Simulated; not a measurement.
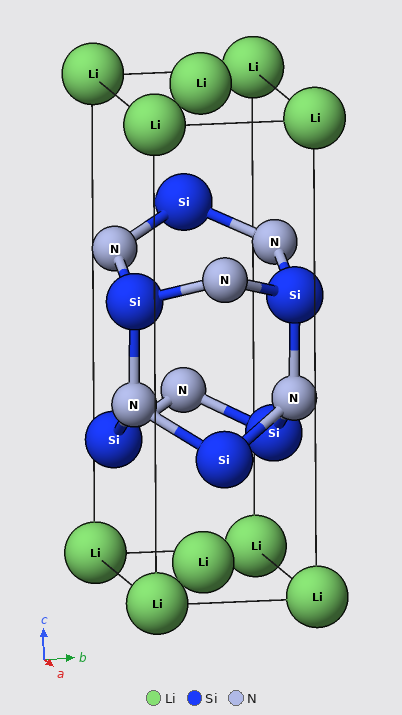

We look at a ball-and-stick model of the crystal slightly off an axis. The edges of the conventional unit cell are marked. Cell: a = 4.93 Å, b = 2.89 Å, c = 8.54 Å, α = 90.00°, β = 91.41°, γ = 90.00°.

Source of the structure: a structure type filled with these elements by a generator (whether the compound takes this form wasn't checked). Earlier steps of the study, as a rule a relaxation of our own, may have changed the cell and positions, so they can lie some per cent off the listed ones. A calculation with the program used it as input.

Question: What can be read from this drawing?

Answer: The solid is LiSi2N2. Space group Pm (No. 6), lattice primitive monoclinic. Cell content: 2 Li, 4 Si, 4 N, that is 2 formula units. With all contacts inside bonding distance counted, the coordination numbers are Si 3 to 4 (mean 3.2) and N 3 to 4 (mean 3.2). The bonds build SiN layers parallel to (001); Li atoms get no bond from the drawing's distance rule.

Method: DFT PBE, scalar-relativistic, plane waves, PAW; wavefunction cutoff 420 eV, k-points about 0.18 Å⁻¹ apart, Gaussian smearing of 0.01 eV, no spin polarisation.

Question: Classify it as metallic or gapped, with the value.

Answer: A semiconductor at this level, with a gap of 0.18 eV, indirect.

Question: How charged are the atoms, by the Bader scheme?

Answer: Li +0.83 e; Si +1.50 to +3.08 e; N -2.35 to -2.30 e.

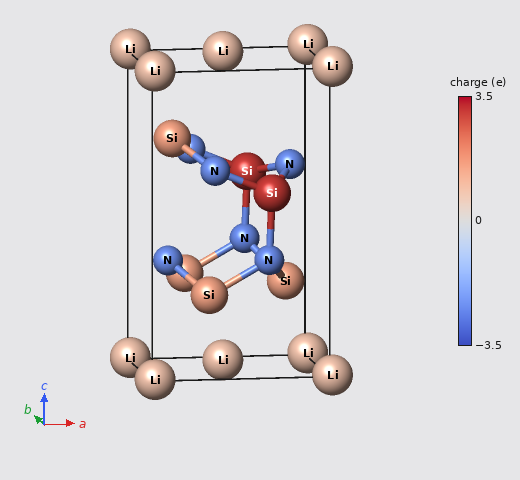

The atoms coloured by those charges. The run's cell of 10 atoms is drawn, so axes and origin can differ from the first picture.

Question: Can this geometry be taken as optimised?

Answer: Yes. All forces vanish to within 0.01 eV/Å. The pressure is 0.0 GPa, close to zero.

Cost: the PBE single point behind this (10 atoms in its input) took 3.6 min of wall time on one thread of Intel Xeon 6975P-C (Granite Rapids), with a peak memory of 0.99 GiB. Launch command: `dft run input.yaml --threads 1 --pin off --max-ram 2560MiB --backend cpu --events-out ev --progress --plain --runs-dir out`. The host was shared, so the time is rough. The program was a development build.
